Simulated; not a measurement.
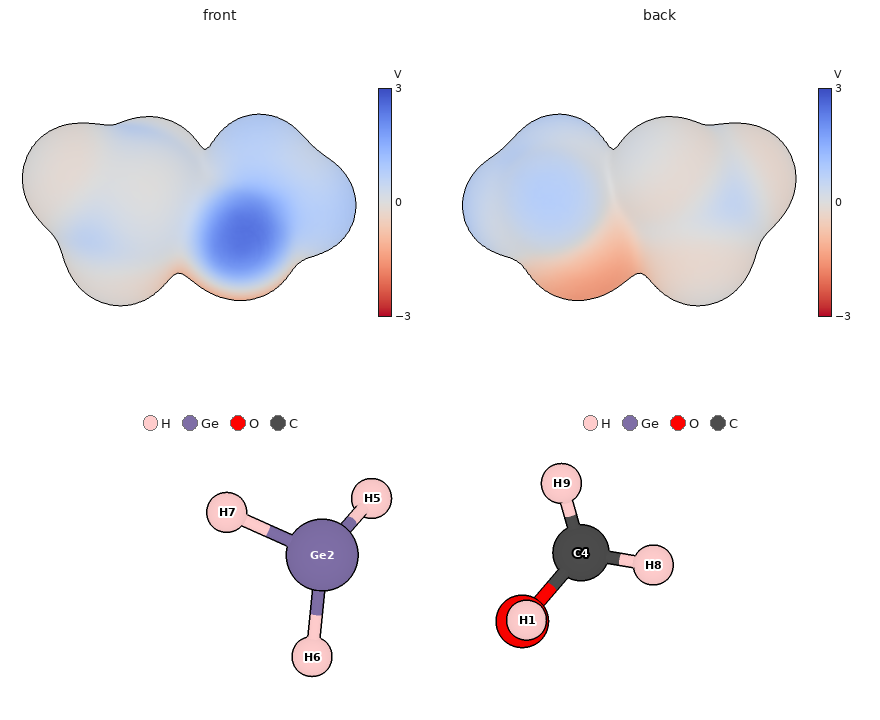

The picture shows: CH₄O···GeH₃ (doublet). The molecular electrostatic potential painted on the density surface at 0.002 e/bohr³, seen from the front and from behind; the colour scale runs from red (negative) to blue (positive). The bare structure is drawn below in the same view.

The product side of a reaction path; geometry: PBE0-D4/def2-TZVP.

Computed with an electronic-structure code, UKS PBE0-D4/def2-TZVPP.

Input

```
crystal:
  periodic: [false, false, false]
  atoms:
    - {symbol: H, position_ang: [-0.869833, -0.466102, -1.492494]}
    - {symbol: Ge, position_ang: [2.065865, 0.246040, -0.152523]}
    - {symbol: O, position_ang: [-0.795782, -0.758934, -0.581229]}
    - {symbol: C, position_ang: [-1.683126, 0.001566, 0.210885]}
    - {symbol: H, position_ang: [1.328352, 0.682286, 1.126507]}
    - {symbol: H, position_ang: [2.281964, -1.275301, -0.186062]}
    - {symbol: H, position_ang: [3.420098, 0.986702, -0.257221]}
    - {symbol: H, position_ang: [-2.726972, -0.138384, -0.092741]}
    - {symbol: H, position_ang: [-1.446079, 1.071832, 0.187726]}
    - {symbol: H, position_ang: [-1.574587, -0.349607, 1.237151]}
basis:
  gaussian: {orbitals: def2-TZVPP}
magnetization: {spin_polarized: true, initial_magnetization: 1}
hamiltonian: {xc: pbe0, dispersion: d4}
output: {orbitals: {seedname: orbitals}}
```

Command:

```sh
dft run in.yaml --threads 8 --pin off --events-out ev --progress --plain --max-ram 19148MiB
```

Q: Describe the electrostatic potential map.

A: The most negative region (about −1.4 V) lies over O3, the most positive (about +2.4 V) over H1. O3 is a likely acceptor of a hydrogen bond.

Cost: the PBE0-D4/def2-TZVPP run behind this (10 atoms in its input) needed 4.2 s (wall time) on 8 threads of Intel Xeon at 2.5 GHz. The host was shared, so the time is rough. The program was a development build.
